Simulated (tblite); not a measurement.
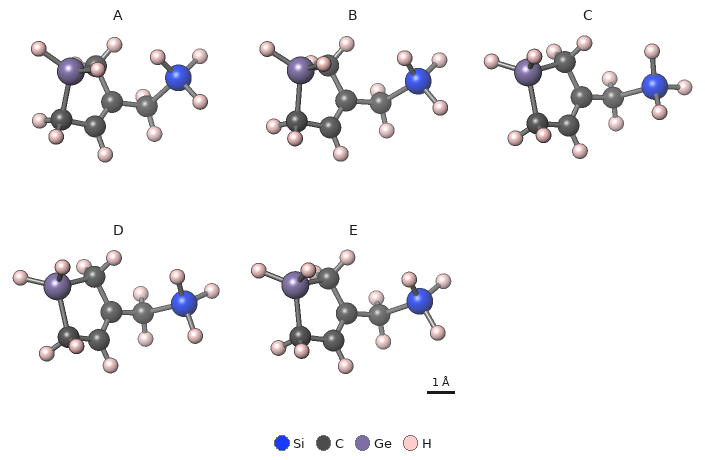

5 geometries from one relaxation of C5H12GeSi, in shuffled order. Style: ball-and-stick. Shown from a free direction.

All numbers below come from GFN2-xTB geometry optimisation, gas phase in tblite 0.8.0. 

### Put them in the order of the run, from the start to the converged end.

A, B, E, D, C. They are steps 0, 34, 52, 94, 120, at +72.2 kJ/mol, +10.0 kJ/mol, +4.04 kJ/mol, +1.81 kJ/mol relative to the last. The largest move after the best rigid fit is that of an H atom, 1.37 Å. Largest moves by element: H 1.37 Å, Ge 0.52 Å, Si 0.42 Å, C 0.40 Å. Some distances before and after: C–H 1.147 → 1.082 Å, C–C 1.264 → 1.327 Å, C–Si 1.865 → 1.909 Å, Ge–H 1.544 → 1.506 Å. Bond angles that change, for instance: H–Ge–H 116.4° → 106.2°, H–C–H 114.4° → 106.7°, Ge–C–H 105.6° → 112.4°. Among other motions, torsion angles change about C–Si by about 45°, C–C by about 20°. Over 120 geometry steps the energy falls by 72.2 kJ/mol. The run took 0.8 s on 1 thread of Arm Neoverse V2, with other jobs on the host.
